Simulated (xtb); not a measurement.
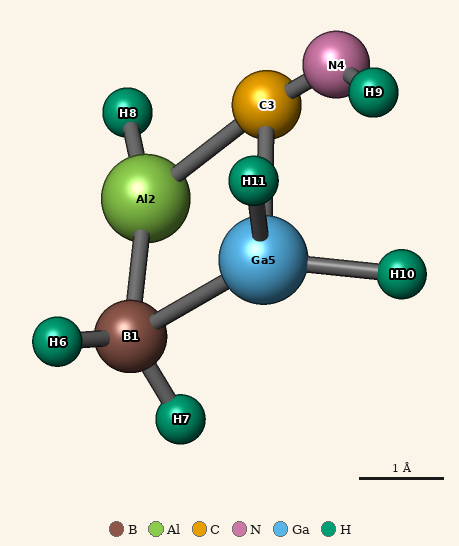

*The input geometry (ball-and-stick view, seen at a tilt; atoms are numbered from 1 in the order of the input). Sticks mark near contacts.*

# Run report: CH$_{6}$AlBGaN, frequency calculation (part 1 of 2)

- system: CH$_{6}$AlBGaN
- method: GFN2-xTB (xtb 6.7.1)

The geometry was optimised with GFN2-xTB.

The input (mol.coord):
```
$coord
     -1.000496599422      3.384064852196     -0.660704944953  b
      2.025502946680      1.740003123772     -2.274134212897  al
      2.008060774550     -1.870394226371     -0.730454736213  c
      1.677302010957     -3.819268778697      0.340150702433  n
     -1.644685338046     -0.335124030941      1.388268400195  ga
     -0.727412277152      4.675881630990      1.157192689676  h
     -2.954662384897      3.445783307426     -1.768046659461  h
      4.435754132334      1.342763795114     -3.949168552504  h
      0.311578043428     -4.393688828800      1.621725165631  h
     -3.402244017515     -2.822740604137      0.670002397486  h
     -0.728716188178     -1.347242446029      4.205131956085  h
$end
```

File input.inp:
```
$symmetry
   desy=0.1
$end
```

Machine: 1 thread of Intel Xeon @ 2.50GHz (Skylake/Cascade Lake), 189 GiB of memory available, shared host.

Run as:
```bash
xtb mol.coord --hess --input input.inp > xtb.out 2> xtb.err
```

Log:
```
* xtb version 6.7.1
   ID    Z sym.   atoms
    1    5 b      1
    2   13 al     2
    3    6 c      3
    4    7 n      4
    5   31 ga     5
    6    1 h      6-11

           -------------------------------------------------
          |                Calculation Setup                |
           -------------------------------------------------

          program call               : xtb mol.coord --hess --input input.inp
          coordinate file            : mol.coord
          omp threads                :                     1

molecular fragmentation (1/2 indicates fragments):
11111112112
# atoms in fragment 1/2:     9     2
 fragment masses (1/2) :      137.56        2.02
CMA distance (Bohr)    :   2.076
constraining FC (au)   :  0.0500

           -------------------------------------------------
          |                 G F N 2 - x T B                 |
           -------------------------------------------------

      * Hamiltonian:
        H0-scaling (s, p, d)           1.850000    2.230000    2.230000
        zeta-weighting                 0.500000
      * Dispersion:
        s8                             2.700000
        a1                             0.520000
        a2                             5.000000
        s9                             5.000000
      * Repulsion:
        kExp                           1.500000    1.000000
        rExp                           1.000000
      * Coulomb:
        alpha                          2.000000
        third order                    shell-resolved
        anisotropic                    true
        a3                             3.000000
        a5                             4.000000
        cn-shift                       1.200000
        cn-exp                         4.000000
        max-rad                        5.000000

          ...................................................
          :                      SETUP                      :
          :.................................................:
          :  # basis functions                  38          :
          :  # atomic orbitals                  36          :
          :  # shells                           18          :
          :  # electrons                        24          :
          :  max. iterations                   250          :
          :  Hamiltonian                  GFN2-xTB          :
          :  restarted?                      false          :
          :  GBSA solvation                  false          :
          :  PC potential                    false          :
          :  electronic temp.          300.0000000     K    :
          :  accuracy                    1.0000000          :
          :  -> integral cutoff          0.2500000E+02      :
          :  -> integral neglect         0.1000000E-07      :
          :  -> SCF convergence          0.1000000E-05 Eh   :
          :  -> wf. convergence          0.1000000E-03 e    :
          :  Broyden damping             0.4000000          :
          :  net charge                          0          :
          :  unpaired electrons                  0          :
          ...................................................

 iter      E             dE          RMSdq      gap      omega  full diag
   1    -11.1702772 -0.111703E+02  0.230E+01    2.38       0.0  T
   2    -11.0047961  0.165481E+00  0.134E+01    2.52       1.0  T
   3     -9.9409416  0.106385E+01  0.169E+01    0.06       1.0  T
   4    -11.5541531 -0.161321E+01  0.833E+00    2.48       1.0  T
   5    -11.5741826 -0.200295E-01  0.355E+00    1.26       1.0  T
   6    -11.5961908 -0.220083E-01  0.282E+00    1.52       1.0  T
   7    -11.6155008 -0.193099E-01  0.143E+00    1.47       1.0  T
   8    -11.6237990 -0.829824E-02  0.420E-01    1.59       1.0  T
   9    -11.6236627  0.136336E-03  0.497E-01    1.65       1.0  T
  10    -11.6234849  0.177808E-03  0.385E-01    1.64       1.0  T
  11    -11.6241338 -0.648947E-03  0.884E-02    1.65       1.0  T
  12    -11.6241477 -0.138728E-04  0.744E-02    1.66       1.0  T
  13    -11.6241583 -0.105816E-04  0.280E-02    1.66       1.1  T
  14    -11.6241597 -0.140168E-05  0.934E-03    1.66       3.2  T
  15    -11.6241598 -0.130127E-06  0.431E-03    1.66       7.0  T
  16    -11.6241598 -0.403065E-07  0.117E-03    1.66      25.7  T
  17    -11.6241598 -0.322560E-08  0.638E-04    1.66      47.2  T
  18    -11.6241598  0.569322E-11  0.268E-04    1.66     112.6  T

   *** convergence criteria satisfied after 18 iterations ***

         #    Occupation            Energy/Eh            Energy/eV
      -------------------------------------------------------------
         1        2.0000           -0.6869123             -18.6918
       ...           ...                  ...                  ...
         6        2.0000           -0.5064495             -13.7812
         7        2.0000           -0.4826368             -13.1332
         8        2.0000           -0.4423990             -12.0383
         9        2.0000           -0.4351612             -11.8413
        10        2.0000           -0.3992404             -10.8639
        11        2.0000           -0.3855836             -10.4923
        12        2.0000           -0.3618949              -9.8477 (HOMO)
        13                         -0.3007821              -8.1847 (LUMO)
        14                         -0.2995789              -8.1520
        15                         -0.2216963              -6.0327
        16                         -0.2066866              -5.6242
        17                         -0.2028632              -5.5202
       ...                                ...                  ...
        36                          1.6353971              44.5014
      -------------------------------------------------------------
                  HL-Gap            0.0611128 Eh            1.6630 eV
             Fermi-level           -0.3314760 Eh           -9.0199 eV

 SCC (total)                   0 d,  0 h,  0 min,  0.021 sec
 SCC setup                      ...        0 min,  0.000 sec (  0.667%)
 Dispersion                     ...        0 min,  0.000 sec (  0.375%)
 classical contributions        ...        0 min,  0.000 sec (  0.132%)
 integral evaluation            ...        0 min,  0.002 sec ( 11.730%)
 iterations                     ...        0 min,  0.013 sec ( 59.981%)
 molecular gradient             ...        0 min,  0.005 sec ( 26.106%)
 printout                       ...        0 min,  0.000 sec (  0.858%)

         :::::::::::::::::::::::::::::::::::::::::::::::::::::
         ::                     SUMMARY                     ::
         :::::::::::::::::::::::::::::::::::::::::::::::::::::
         :: total energy             -11.488579744906 Eh    ::
         :: gradient norm              0.000053234557 Eh/a0 ::
         :: HOMO-LUMO gap              1.662963989818 eV    ::
         ::.................................................::
         :: SCC energy               -11.624148966946 Eh    ::
         :: -> isotropic ES            0.049046774564 Eh    ::
         :: -> anisotropic ES         -0.000438403383 Eh    ::
         :: -> anisotropic XC         -0.002192352609 Eh    ::
         :: -> dispersion             -0.007829441208 Eh    ::
         :: repulsion energy           0.135569222041 Eh    ::
         :: add. restraining           0.000000000000 Eh    ::
         :: total charge              -0.000000000000 e     ::
         :::::::::::::::::::::::::::::::::::::::::::::::::::::

           -------------------------------------------------
          |                Numerical Hessian                |
           -------------------------------------------------
step length          :   0.00500
SCC accuracy         :   0.30000
Hessian scale factor :   1.00000
frozen atoms in %    :   0.00000    0
RMS gradient         :   0.00005
estimated CPU  time      0.02 min

writing file <hessian>.

 projected vibrational frequencies (cm⁻¹)
eigval :       -0.00    -0.00    -0.00     0.00     0.00     0.00
eigval :       52.34    76.04   132.08   171.13   238.78   251.45
eigval :      318.00   380.51   381.72   434.48   515.88   529.89
eigval :      562.52   600.17   631.50   653.92   716.21   795.55
eigval :      805.08  1039.68  1275.94  1316.55  1705.32  1955.00
eigval :     2411.16  2438.34  2886.58
           -------------------------------------------------
          |                Property Printout                |
           -------------------------------------------------

    * Orbital Energies and Occupations

         #    Occupation            Energy/Eh            Energy/eV
      -------------------------------------------------------------
         1        2.0000           -0.6869125             -18.6918
         2        2.0000           -0.5992230             -16.3057
         3        2.0000           -0.5603424             -15.2477
         4        2.0000           -0.5304641             -14.4347
         5        2.0000           -0.5161181             -14.0443
         6        2.0000           -0.5064497             -13.7812
         7        2.0000           -0.4826368             -13.1332
         8        2.0000           -0.4423998             -12.0383
         9        2.0000           -0.4351612             -11.8413
        10        2.0000           -0.3992401             -10.8639
        11        2.0000           -0.3855839             -10.4923
        12        2.0000           -0.3618953              -9.8477 (HOMO)
        13                         -0.3007823              -8.1847 (LUMO)
        14                         -0.2995790              -8.1520
        15                         -0.2216973              -6.0327
        16                         -0.2066872              -5.6242
        17                         -0.2028643              -5.5202
        18                         -0.1625180              -4.4223
        19                         -0.1067042              -2.9036
        20                         -0.0797649              -2.1705
        21                         -0.0717052              -1.9512
        22                         -0.0270597              -0.7363
        23                         -0.0226087              -0.6152
       ...                                ...                  ...
        36                          1.6353963              44.5014
      -------------------------------------------------------------
                  HL-Gap            0.0611130 Eh            1.6630 eV
             Fermi-level           -0.3314763 Eh           -9.0199 eV
```
